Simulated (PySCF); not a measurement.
## Run report: BH$_{3}$O$_{3}$, geometry relaxation

BH$_{3}$O$_{3}$, SMILES OB(O)O, computed with PBE0-D3(BJ)/def2-SVP geometry optimisation from a GFN2-xTB Hessian, gas phase (PySCF 2.14.0).

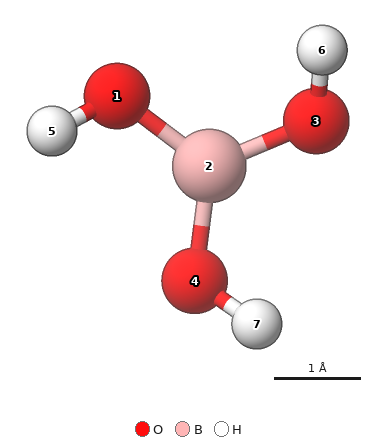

The structure as given in the input (ball-and-stick view, seen on its broad side; atoms are numbered from 1 in the order of the input).

**The input**
```
{"job": {"kind": "geom", "xc": "PBE0", "basis": "def2-SVP", "d3": "d3bj", "grid": 1, "maxiter": 40}, "charge": 0, "multiplicity": 1}
O      0.011854     1.355870     0.107294
B      0.000508     0.000755    -0.003916
O      1.042493    -0.729587     0.475252
O     -1.053063    -0.624065    -0.594238
H     -0.859483     1.746650     0.152510
H      1.500170    -0.316013     1.205668
H     -1.201334    -1.513676    -0.276814
```

The first line tells a small driver script what to run in PySCF; the rest is the geometry in Å.

Hardware: 1 CPU thread, shared host.

Run as:
```bash
OMP_NUM_THREADS=1 python <driver script> task.json out
```

**The program's output**
```
step      E/eV     max force
  0     -6857.94657   0.5923
  1     -6858.05479   1.5262
  2     -6858.10032   0.2736
  3     -6858.12820   0.4336
  4     -6858.01548   3.2308
  5     -6858.14800   0.4094
  6     -6858.15239   0.6518
  7     -6858.06377   2.1224
  8     -6858.16030   0.2229
  9     -6858.16378   0.0935
 10     -6858.16455   0.1843
 11     -6858.16481   0.1003
 12     -6858.16499   0.0135
```

**Trajectory as extended XYZ (Å, eV, eV/Å), 13 frames, from step=0 to step=12**
```
7
Properties=species:S:1:pos:R:3:forces:R:3 step=0 energy=-6857.94657
O     0.0119    1.3559    0.1073    0.3830   0.2230   0.3830
B     0.0005    0.0008   -0.0039   -0.0490  -0.0080   0.0740
O     1.0425   -0.7296    0.4753   -0.0850  -0.5810   0.0780
O    -1.0531   -0.6241   -0.5942   -0.4760   0.3300  -0.0570
H    -0.8595    1.7466    0.1525   -0.2770   0.0280  -0.3390
H     1.5002   -0.3160    1.2057    0.2540   0.3440  -0.0410
H    -1.2013   -1.5137   -0.2768    0.2500  -0.3360  -0.0980
7
Properties=species:S:1:pos:R:3:forces:R:3 step=1 energy=-6858.05479
O     0.0344    1.3492    0.2269   -1.4040   0.5330  -0.2720
B    -0.0345   -0.0058    0.0681   -0.0560   0.0000   0.1080
O     0.9717   -0.8008    0.5388    0.8090   0.8670   0.9020
O    -1.1298   -0.5657   -0.5252    0.0490  -1.4110   0.3240
H    -0.8535    1.7436    0.0183    1.3810  -0.4890   0.2120
H     1.5732   -0.2557    1.1104   -0.7580  -0.8340  -0.9110
H    -1.1203   -1.5448   -0.3714   -0.0200   1.3330  -0.3630
7
Properties=species:S:1:pos:R:3:forces:R:3 step=2 energy=-6858.10032
O     0.0198    1.3556    0.1838    0.0970  -0.1100   0.2310
B    -0.0338   -0.0033    0.0601    0.0500   0.0100  -0.0680
O     0.9928   -0.7740    0.5263   -0.1720  -0.0710   0.1240
O    -1.1109   -0.5917   -0.5365   -0.0930  -0.0790   0.1840
H    -0.8438    1.7535    0.0576   -0.1000   0.0760  -0.2020
H     1.5537   -0.2813    1.1314    0.1290   0.0790  -0.1090
H    -1.1367   -1.5387   -0.3570    0.0880   0.0940  -0.1600
7
Properties=species:S:1:pos:R:3:forces:R:3 step=3 energy=-6858.12820
O     0.0099    1.3478    0.2237   -0.3650   0.2280   0.0530
B    -0.0447   -0.0077    0.0866    0.0080  -0.0110  -0.0750
O     0.9775   -0.7811    0.5512    0.1750   0.0680   0.3190
O    -1.1166   -0.5906   -0.5235   -0.1250   0.1310   0.1150
H    -0.8397    1.7649    0.0138    0.3760  -0.1920  -0.0350
H     1.5907   -0.2727    1.1011   -0.1660  -0.1220  -0.2830
H    -1.1360   -1.5406   -0.3871    0.0970  -0.1010  -0.0940
7
Properties=species:S:1:pos:R:3:forces:R:3 step=4 energy=-6858.01548
O     0.0015    1.3528    0.2600   -0.5100   0.4220  -0.1080
B    -0.0816   -0.0033    0.1452    0.0630   0.0480   0.1060
O     0.9308   -0.7972    0.6005    0.7090   0.4930   0.4400
O    -1.1854   -0.5664   -0.4144    0.2500  -3.1850  -0.4810
H    -0.8041    1.7975   -0.0637    0.5820  -0.3740   0.1940
H     1.6331   -0.2717    1.0392   -0.6750  -0.4790  -0.4800
H    -1.0531   -1.5918   -0.5012   -0.4200   3.0750   0.3290
7
Properties=species:S:1:pos:R:3:forces:R:3 step=5 energy=-6858.14800
O     0.0034    1.3450    0.2634   -0.3720   0.0980  -0.1400
B    -0.0524   -0.0104    0.1053   -0.0700  -0.0130   0.1020
O     0.9581   -0.7941    0.5821    0.2320   0.2540   0.1870
O    -1.1328   -0.5828   -0.5027    0.0160   0.3120   0.0720
H    -0.8263    1.7549   -0.0261    0.3650  -0.1210   0.0650
H     1.6085   -0.2572    1.0602   -0.2140  -0.2330  -0.2170
H    -1.1173   -1.5354   -0.4164    0.0440  -0.2970  -0.0690
7
Properties=species:S:1:pos:R:3:forces:R:3 step=6 energy=-6858.15239
O    -0.0119    1.3469    0.2898   -0.4900   0.3070  -0.2430
B    -0.0694   -0.0068    0.1393    0.0130  -0.0380   0.0390
O     0.9539   -0.7894    0.5914   -0.4920  -0.3170  -0.2580
O    -1.1554   -0.5771   -0.4572    0.0600  -0.6490   0.0050
H    -0.8103    1.7695   -0.0743    0.4980  -0.2460   0.2370
H     1.6193   -0.2748    1.0346    0.4500   0.3340   0.2500
H    -1.0850   -1.5484   -0.4579   -0.0400   0.6090  -0.0310
7
Properties=species:S:1:pos:R:3:forces:R:3 step=7 energy=-6858.06377
O    -0.0185    1.3479    0.2618    1.6630  -0.9830   0.8790
B    -0.1025   -0.0124    0.1735    0.0690   0.1630  -0.1770
O     0.9000   -0.7980    0.6552    1.4180   0.8590   0.5550
O    -1.1739   -0.5886   -0.4340   -0.0440  -1.6010  -0.2170
H    -0.7698    1.7906   -0.0557   -1.6260   0.8780  -0.7620
H     1.6626   -0.2467    0.9831   -1.2970  -0.8880  -0.4890
H    -1.0568   -1.5730   -0.5181   -0.1830   1.5720   0.2110
7
Properties=species:S:1:pos:R:3:forces:R:3 step=8 energy=-6858.16030
O    -0.0091    1.3439    0.2706    0.0690  -0.0100   0.0730
B    -0.0700   -0.0113    0.1297    0.0080  -0.0020  -0.0310
O     0.9473   -0.7904    0.5970    0.1060   0.0610   0.1040
O    -1.1437   -0.5894   -0.4810   -0.0570   0.2070   0.0600
H    -0.8073    1.7746   -0.0441   -0.0650   0.0160  -0.0720
H     1.6229   -0.2617    1.0384   -0.1030  -0.0770  -0.0910
H    -1.0988   -1.5458   -0.4448    0.0420  -0.1950  -0.0420
7
Properties=species:S:1:pos:R:3:forces:R:3 step=9 energy=-6858.16378
O    -0.0131    1.3447    0.2833   -0.0730   0.0530  -0.0220
B    -0.0737   -0.0106    0.1404    0.0020   0.0020  -0.0060
O     0.9436   -0.7918    0.6045    0.0550   0.0330   0.0540
O    -1.1511   -0.5856   -0.4666   -0.0250  -0.0500   0.0340
H    -0.8038    1.7732   -0.0626    0.0780  -0.0490   0.0160
H     1.6295   -0.2635    1.0269   -0.0550  -0.0400  -0.0450
H    -1.0902   -1.5464   -0.4600    0.0180   0.0510  -0.0300
7
Properties=species:S:1:pos:R:3:forces:R:3 step=10 energy=-6858.16455
O    -0.0152    1.3456    0.2876    0.0130  -0.0120   0.0000
B    -0.0763   -0.0101    0.1464   -0.0040   0.0030   0.0210
O     0.9407   -0.7925    0.6101   -0.0410  -0.0130  -0.0190
O    -1.1574   -0.5838   -0.4550    0.0100  -0.1840   0.0020
H    -0.7997    1.7707   -0.0714   -0.0070   0.0100  -0.0090
H     1.6313   -0.2641    1.0193    0.0380   0.0240   0.0160
H    -1.0822   -1.5459   -0.4712   -0.0090   0.1720  -0.0110
7
Properties=species:S:1:pos:R:3:forces:R:3 step=11 energy=-6858.16481
O    -0.0181    1.3448    0.2933   -0.0540   0.0340  -0.0340
B    -0.0798   -0.0108    0.1534    0.0050   0.0000  -0.0080
O     0.9378   -0.7929    0.6157    0.0430   0.0280   0.0270
O    -1.1590   -0.5850   -0.4512   -0.0040  -0.1000   0.0060
H    -0.7969    1.7723   -0.0792    0.0560  -0.0320   0.0310
H     1.6375   -0.2634    1.0122   -0.0460  -0.0280  -0.0190
H    -1.0804   -1.5450   -0.4784   -0.0010   0.0970  -0.0020
7
Properties=species:S:1:pos:R:3:forces:R:3 step=12 energy=-6858.16499
O    -0.0175    1.3448    0.2912    0.0110  -0.0070   0.0000
B    -0.0792   -0.0110    0.1519    0.0020   0.0020  -0.0030
O     0.9382   -0.7926    0.6151    0.0080   0.0040   0.0060
O    -1.1587   -0.5858   -0.4517   -0.0060  -0.0050   0.0090
H    -0.7968    1.7717   -0.0767   -0.0110   0.0060  -0.0050
H     1.6358   -0.2631    1.0133   -0.0090  -0.0030   0.0000
H    -1.0806   -1.5441   -0.4774    0.0050   0.0040  -0.0060
```

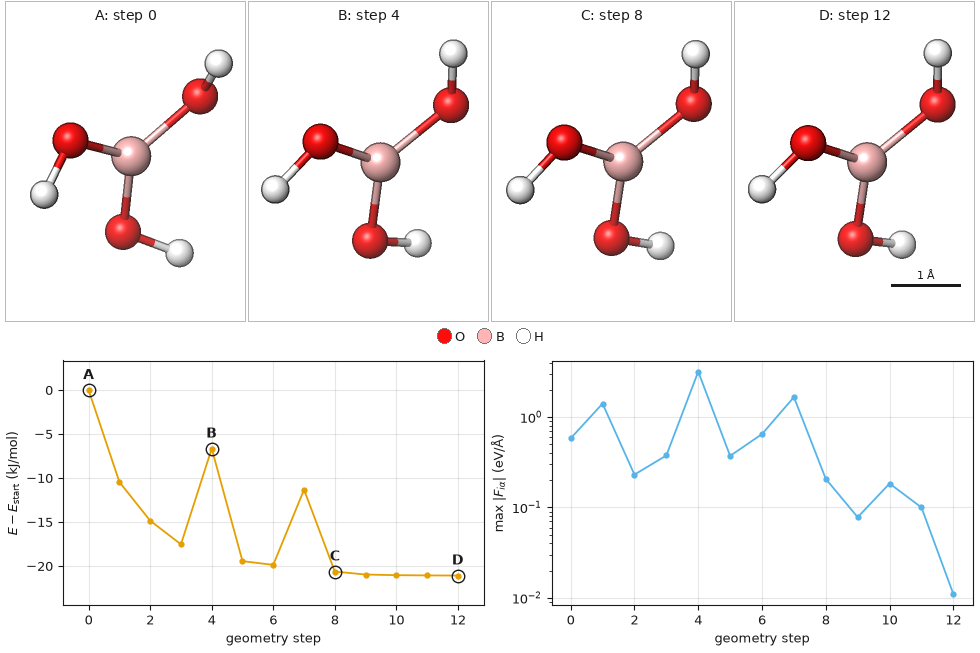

Frames of the relaxation (ball-and-stick view, seen at a tilt) above the curves, on which the letters mark them (steps are counted from 0).

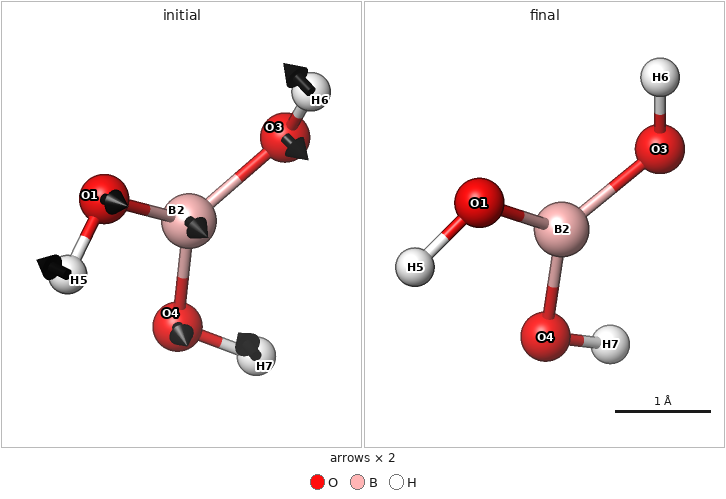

Before (left) and after (right) the relaxation, at one scale (ball-and-stick view, seen at a tilt). The black arrows give the displacements, magnified 2 times. Over 12 geometry steps the energy falls by 21.1 kJ/mol. The largest force component goes from 0.58 to 0.011 eV/Å. The largest moves after the best rigid fit, 0.24 Å, are those of H5, H6 and H7. By element the largest moves are H 0.24 Å, O 0.19 Å, B 0.18 Å. Distances before and after: O1–H5 0.956 → 0.962 Å, B2–O3 1.360 → 1.364 Å. Among the angles that change: B2–O1–H5 113.8° → 111.4°, B2–O4–H7 113.8° → 111.6°. (Atoms are counted from 1 in the order of the input.)

**Key numbers**

```json
{"quantity": "outcome", "value": "converged"}
{"quantity": "total energy", "value": "−252.032917 hartree"}
{"quantity": "wall time", "value": "17 s"}
{"quantity": "peak memory", "value": "0.29 GiB"}
```

Hardware: one thread of Arm Neoverse V1. The machine was shared with other jobs.
